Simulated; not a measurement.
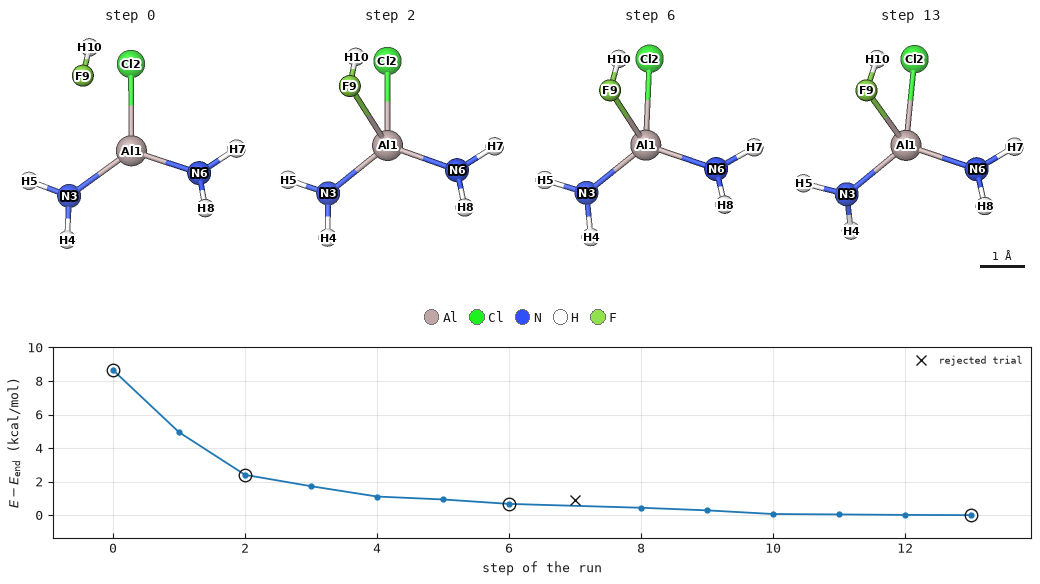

Frames of a relaxation of AlN2H5ClF, marked on the history of the run. The picture is a ball-and-stick view, seen at a tilt.

The run was meant to prepare an end point of a later path (reaction) calculation, from a guessed geometry; whether the relaxed structure still is that end point isn't judged here.

The calculation used RKS PBE-D4/def2-SVP.

Input file:
```yaml
crystal:
  periodic: [false, false, false]
  atoms:
    - { symbol: Al, position_ang: [0.015166, -0.127874, -0.100712] }
    - { symbol: Cl, position_ang: [-0.00704, -0.40134, 2.089632] }
    - { symbol: "N", position_ang: [1.596923, -0.108998, -0.898252] }
    - { symbol: H, position_ang: [1.745963, -0.18532, -1.907382] }
    - { symbol: H, position_ang: [2.479759, 0.077531, -0.418635] }
    - { symbol: "N", position_ang: [-1.5561, -0.240964, -0.911052] }
    - { symbol: H, position_ang: [-2.426212, -0.44986, -0.418915] }
    - { symbol: H, position_ang: [-1.748963, 0.020383, -1.878995] }
    - { symbol: F, position_ang: [0.046138, 2.579228, 0.887688] }
    - { symbol: H, position_ang: [0.010167, 2.133014, 1.707425] }
basis:
  gaussian: { orbitals: def2-SVP }
hamiltonian:
  xc: pbe
  dispersion: d4
relax:
  f_tol: 0.03
  max_steps: 50
output:
  orbitals: {}
```

Command:
```bash
dft run input.yaml --threads 2 --pin off --max-ram 3072MiB --backend cpu --events-out ev --progress --plain --runs-dir out
```

Q: What happens along the run?

A: H4 moves most after the best rigid fit: 0.63 Å. By element the largest moves are H 0.63 Å, F 0.56 Å, Al 0.35 Å, Cl 0.25 Å, N 0.23 Å. Near-neighbour distances that change, for instance: Al1–F9 2.882 → 2.012 Å, Al1–H10 2.895 → 2.166 Å, Cl2–H10 2.563 → 1.896 Å, F9–H10 0.934 → 1.007 Å. New bonds form, among them: Al1–F9 (2.88 → 2.01 Å). Bond angles that change, for instance: Cl2–Al1–N6 115.9° → 109.1°, Cl2–Al1–N3 117.2° → 121.8°, N3–Al1–N6 125.9° → 123.3°. Over 12 accepted moves (13 points after the start) the energy falls by 8.65 kcal/mol. The largest force component goes from 0.79 to 0.026 eV/Å. The line search rejected the trial step at point 7 of the run, counted from 0. Cost: 14 s on 2 threads of Intel(R) Xeon(R) 6975P-C (Granite Rapids), with other jobs on the host, peak memory 0.17 GiB. From step 0 to 2: F and H atoms move most (0.38 Å), energy −6.24 kcal/mol. From step 2 to 6: H4 moves most (0.24 Å), energy −1.73 kcal/mol. From step 6 to 13: H5 moves most (0.41 Å), energy −0.67 kcal/mol.

Limits of the set-up: the start holds two separate molecules, 2.6 Å apart at their closest, whose relative position is a soft coordinate.
